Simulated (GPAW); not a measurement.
# Sn chain with an H atom bridging one bond: current against bias, fitted and tested on a withheld row

System: Sn chain with an H atom bridging one bond, 12 Sn and 1 H in the cell. Cell as run: a = 9.000, b = 9.000, c = 33.200 Å, angles 90.0, 90.0, 90.0°, 13 atoms. From the study “A Sn chain with an H atom bridging one bond: relaxation, then transmission at several levels”.

Method: GPAW LCAO, PAW setups; relaxation of the junction within the symmetry of its start, lead ends held; GPAW LCAO, PAW setups; Landauer transmission from Green's functions with principal layers (ASE), zero bias (GPAW 26.7.0). Settings shared by all rows: DZP basis, PBE, grid spacing 0.2 Å, smearing width 0.1 eV, energies (-2, 2, 0.025) eV, broadening 0.0001 eV, 1×1×3 SCF mesh, 14 k-points along the leads, period 8.25 Å, temperature 300 K. The leads kept an estimated spacing and the cell its length, so the junction may be under some tension or compression. The geometry comes from the orbital basis, which tends to overbind, and kept the symmetry of the start, so a structure of lower symmetry may lie lower. The run had no spin polarisation, so a magnetic state, which chains and small molecules with open shells often have, wasn't tested. Spin-orbit coupling is left out, which matters for the heavy atoms here. The currents use the zero-bias T(E) throughout, which holds only while the bias is small against the distance to the nearest feature.

Current through one cell, from the zero-bias transmission. not self-consistent under bias; the bias window is split evenly.

The table, with one value held back:

```csv
bias (V),current (μA)
0.1,14.9
0.2,29.7
0.5,?
1,147.5
1.5,217.6
2,276.3
```

Q: What current should the row at bias = 0.5 V hold? Fit a suitable law to the other rows.

**Law.** With a transmission fixed at zero bias and a window split evenly, the current is odd in the bias: the first term is the conductance and the next ones follow the change of the transmission across the window. In symbols, I = c1 V + c3 V³ + c5 V⁵, with current in μA.

**Fit.** Least squares on 5 rows gives c1 = 148.114, c3 = 0.086631 and c5 = -0.64428.

| bias (V) | computed | fit | computed − fit |
| --- | --- | --- | --- |
| 0.1 | 14.9 | 14.81 | 0.09 |
| 0.2 | 29.7 | 29.62 | 0.08 |
| 1 | 147.5 | 147.56 | -0.06 |
| 1.5 | 217.6 | 217.57 | 0.03 |
| 2 | 276.3 | 276.30 | 0.00 |

In this fit the linear term is a conductance of 1.91 G₀ (G₀ = 77.48 μS).

**Prediction.** At bias = 0.5 V the law predicts 74.05 μA. The computed value is 74.0 μA, within one unit of its last digit of the prediction. The row lies between fitted rows, so this is an interpolation. The miss is of the size of the rounding of the printed values.

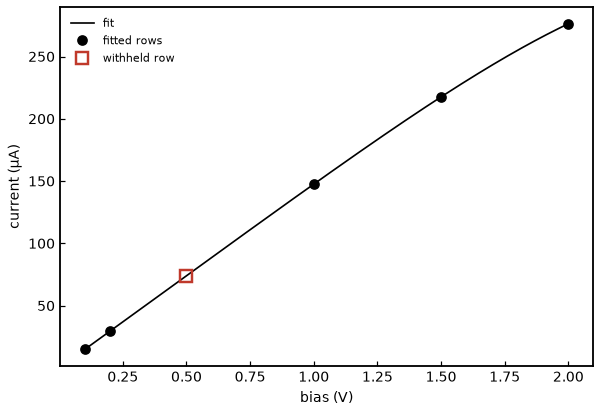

The rows, the fitted law and the withheld row.

Measured cost: 84 s on 1 thread of Arm Neoverse V1, shared host (GPAW, transmission, PBE, LCAO, Sn12H, 13 atoms, k-mesh 1×1×3, basis dzp, transverse mesh 1×1).

[Logs are printed without paths, hosts, clocks, repeated set-up lines and the standing remarks that a program may print on its own settings, such as how far it seeks lower states.]

[Hosts, paths, dates, database ids (printed as entryN), source tags and the programs' standing remarks are cut or masked in the printed files.]
